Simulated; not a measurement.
**AsH2 (SMILES [AsH2]): U-r2SCAN/cc-pVTZ**

Aim: the electronic atomisation energy of AsH2 at U-r2SCAN/cc-pVTZ, from 3 runs. 

Program for the calculation: unnamed code.

## (1) The structure to begin with

The species is AsH2 (3 atoms), meant as a doublet with charge 0. SMILES: `[AsH2]`. Geometry: relaxed at PBE0-D4/def2-TZVP.

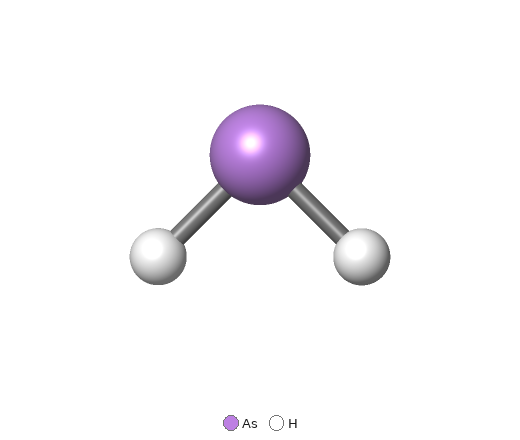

The structure, seen from a chosen angle (arsenic purple, hydrogen white).

## (2) The energy at U-r2SCAN/cc-pVTZ

in.yaml

```yaml
crystal:
  periodic: [false, false, false]
  atoms:
    - {symbol: As, position_ang: [-0.573310, 0.327430, -0.274790]}
    - {symbol: H, position_ang: [0.680410, 0.795730, 0.459110]}
    - {symbol: H, position_ang: [-0.107090, -1.123160, -0.184320]}
basis:
  gaussian: {orbitals: cc-pVTZ}
magnetization: {spin_polarized: true, initial_magnetization: 1}
hamiltonian: {xc: r2scan}
accuracy: high
output: {orbitals: {seedname: orbitals}}
```

On the command line:

```sh
$ dft run in.yaml --threads 1 --pin off --max-ram 3480MiB --events-out events.jsonl --progress --plain --runs-dir runs
```

Output:

```text
Warning: RAYON_NUM_THREADS=1 ignored (pool sized by the plan → 1); use --threads N
Functional definition: r2SCAN
  name "r2SCAN"
  parameter k0 = 0.174
  parameter k1 = 0.065
  parameter a1 = 4.9479
  exchange = r2scan_x(k0 = k0, k1 = k1, a1 = a1)
  correlation = r2scan_c
1046 factors; integrals over basis functions are off by at most 4.4e-9 eV
mean field evaluation 1: about -60873.3518 eV, gradient 8.1e0 eV
mean field evaluation 2: about -60873.6040 eV, gradient 4.5e0 eV
mean field evaluation 4: about -60873.7168 eV, gradient 3.6e-1 eV
mean field evaluation 8: about -60873.7122 eV, gradient 5.8e-3 eV
mean field evaluation 16: about -60873.7122 eV, gradient 4.6e-6 eV
mean field -60873.71217172 eV, -2237.0676606265 hartree, gradient 2.3e-8 eV, S^2 0.756470; 0 other end points of the search recorded, 0 dependent functions left out
reference -60873.71217404 eV, -2237.0676607118 hartree; 18, 17 occupied and 53, 54 virtual orbitals, 1046 factors
Total energy: -60873.71217404 eV, -2237.0676607118 hartree
```

It took 3.9 s on 1 thread of Intel Xeon 6975P-C (Granite Rapids), shared host; peak memory 0.22 GiB.

## (3) The As atom at the same level

input.yaml

```yaml
crystal:
  periodic: [false, false, false]
  atoms:
    - {symbol: As, position_ang: [0.000000, 0.000000, 0.000000]}
basis:
  gaussian: {orbitals: cc-pVTZ}
magnetization: {spin_polarized: true, initial_magnetization: 3}
hamiltonian: {xc: {name: r2SCAN}}
accuracy: high
```

Run the same way, it converges to -2235.84156 Eh (log not shown).

## (4) The H atom

input.yaml

```yaml
crystal:
  periodic: [false, false, false]
  atoms:
    - {symbol: H, position_ang: [0.000000, 0.000000, 0.000000]}
basis:
  gaussian: {orbitals: cc-pVTZ}
magnetization: {spin_polarized: true, initial_magnetization: 1}
hamiltonian: {xc: {name: r2SCAN}}
accuracy: high
```

Run the same way, it converges to -0.49993 Eh (log not shown).

## (5) Outcome

At U-r2SCAN/cc-pVTZ:

| quantity | value |
| --- | --- |
| molecule: total energy | -2237.06766 Eh |
| molecule: HOMO energy (highest over α and β) | -6.15 eV |
| molecule: LUMO energy (lowest over α and β) | -3.70 eV |
| molecule: ⟨S²⟩ | 0.756 |
| As atom: total energy | -2235.84156 Eh |
| As atom: ⟨S²⟩ | 3.751 |
| H atom: total energy | -0.49993 Eh |
| H atom: ⟨S²⟩ | 0.750 |
| electronic atomisation energy | 6.157 eV |

What this shows: Taking the molecule apart into free atoms costs 6.16 eV (142 kcal/mol), before zero-point energy and without spin-orbit coupling.
